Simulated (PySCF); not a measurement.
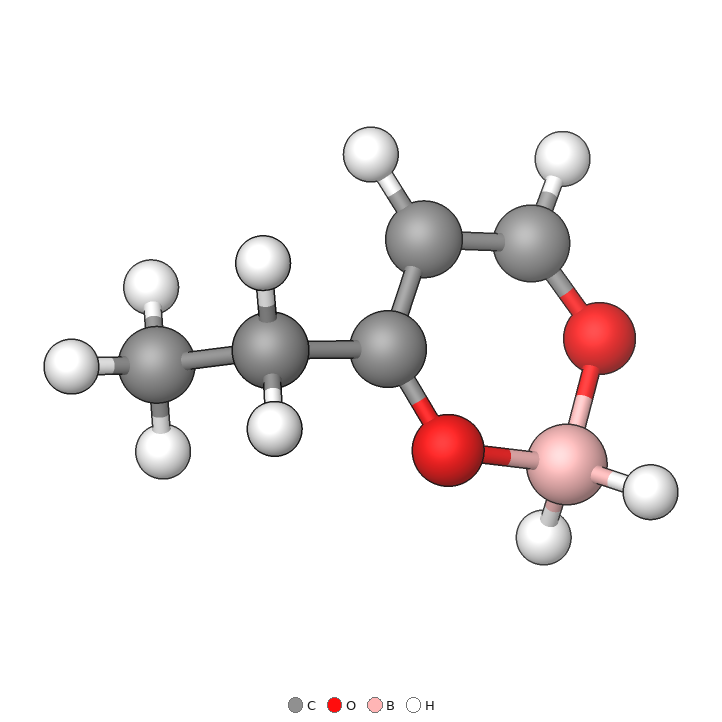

Ball-and-stick drawing of a structure.

Computed geometry: GFN2-xTB optimisation. No frequency run is at hand to confirm it as a minimum.

What does the picture show?

The molecule is C5H9BO2. As SMILES it reads `CCC1=CC=[O+][BH2-]O1`. Independent rings (smallest set): 1 of 6 members. Among its groups: alkene, B–H bond. The point group is C1. Coordination: 2 C tetrahedral; 3 C trigonal planar; 2 O bent; 1 B tetrahedral.

The parts below concern this one geometry. Atoms keep their numbers from picture to picture.

### Polarisability

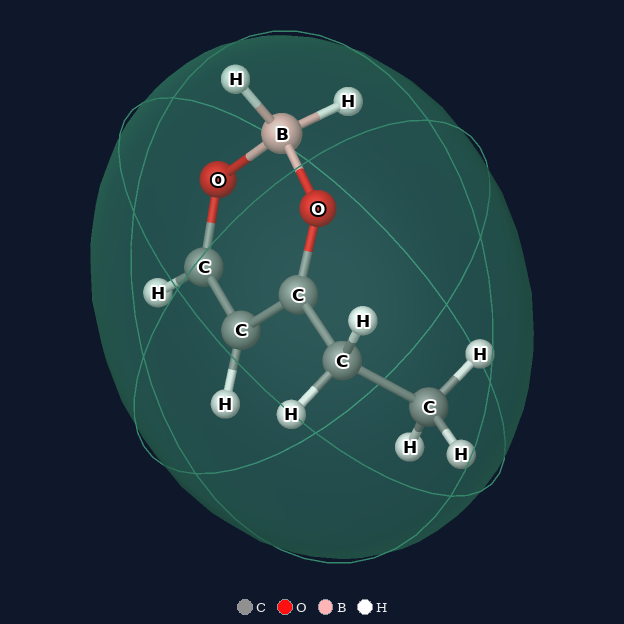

The ellipsoid shows the static dipole polarisability: its half-axes are proportional to the principal values. No frequency run is at hand to confirm it as a minimum. Computed with B3LYP/def2-SVPD (PySCF 2.14.0).

**Give the principal values, the mean and the anisotropy.**

Principal values 63.2, 83.6, 101.4 bohr³; mean 82.7 bohr³ (12.26 Å³); anisotropy 33.0 bohr³, so the longest axis is 1.60 times the shortest.

### Excitation

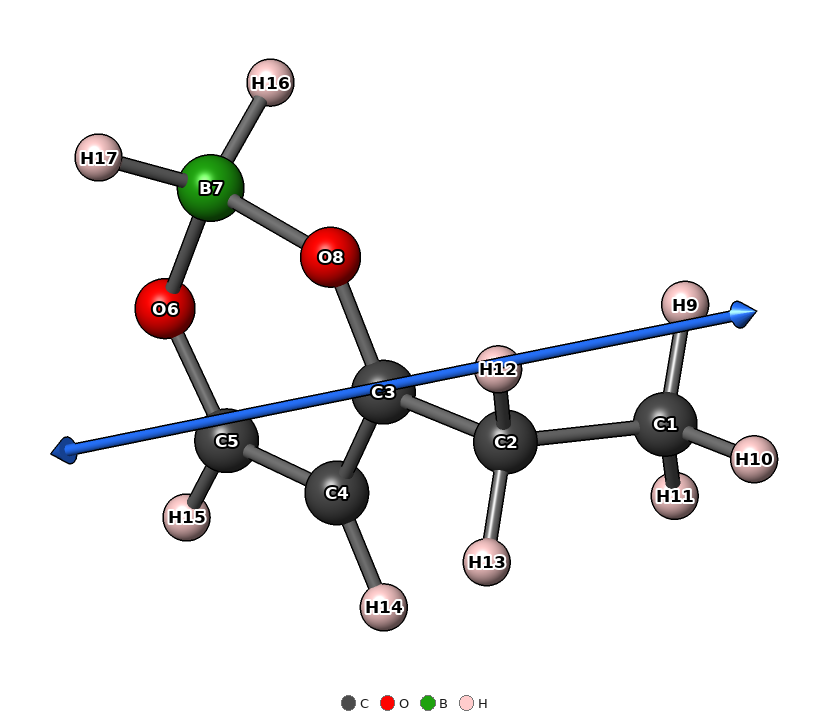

The double arrow shows the direction of the transition dipole to excited singlet state 3 (its length means nothing). No frequency run is at hand to confirm it as a minimum. Method: TDDFT B3LYP/def2-SVPD, vertical, gas phase, core orbitals frozen in the response (PySCF 2.14.0).

**Where does the transition lie, and how strong is it?**

5.87 eV (211 nm), oscillator strength 0.19, mainly HOMO−1 → LUMO (weight 0.55); transition dipole 2.94 D.

### NMR shielding

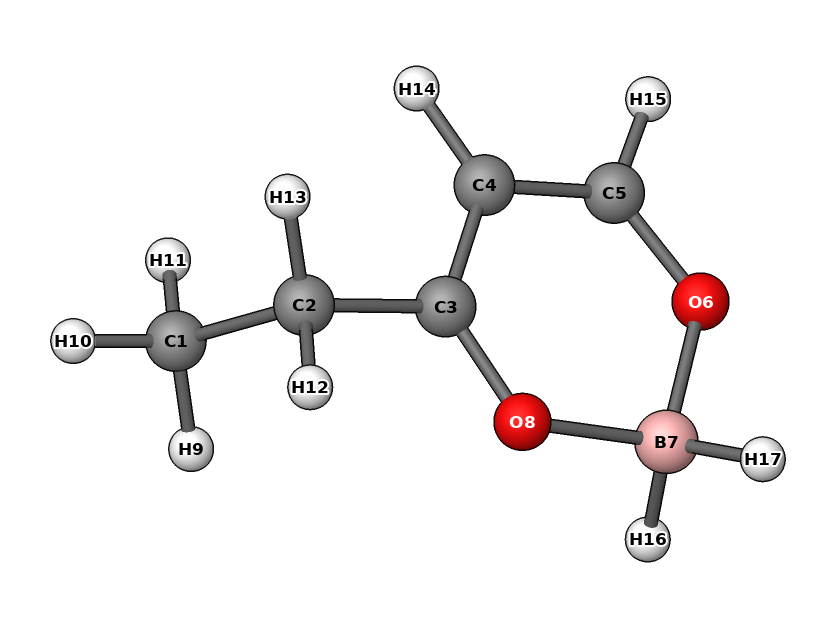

The questions are on isotropic NMR shieldings of the H atoms. No frequency run is at hand to confirm it as a minimum. Level of theory: GIAO PBE0/pcSseg-1 NMR shielding, non-relativistic, gas phase (PySCF 2.14.0).

List the isotropic NMR shieldings of the H atoms.

```csv
atom,σ (ppm)
H9,30.35
H10,30.37
H11,30.62
H12,29.61
H13,29.55
H14,26.62
H15,24.13
H16,27.55
H17,27.51
```

### Charges

The questions are on Mulliken charges. No frequency run is at hand to confirm it as a minimum. Properties computed with PBE0/pcSseg-1, gas phase (PySCF 2.14.0).

List the Mulliken charges.

| atom | value (e) |
| --- | --- |
| C1 | −0.28 |
| C2 | −0.20 |
| C3 | 0.26 |
| C4 | −0.30 |
| C5 | 0.33 |
| O6 | −0.42 |
| B7 | 0.35 |
| O8 | −0.43 |
| H9 | 0.13 |
| H10 | 0.13 |
| H11 | 0.12 |
| H12 | 0.15 |
| H13 | 0.14 |
| H14 | 0.09 |
| H15 | 0.12 |
| H16 | −0.09 |
| H17 | −0.09 |

Mulliken values depend strongly on the basis set and can even reverse the polarity of a bond. The geometry is semi-empirical. Around B such bond lengths and angles can be off by a tenth of an ångström or more and by several degrees, and values that hang on the shape move with them.

Wall-clock times with 17 atoms in the input: TDDFT B3LYP/def2-SVPD, 99 s; PBE0/pcSseg-1 NMR shielding, 1.7 min. They ran on one thread of Intel Xeon at 2.5 GHz. Each time covers all that its run computed. The hosts were shared with other jobs.
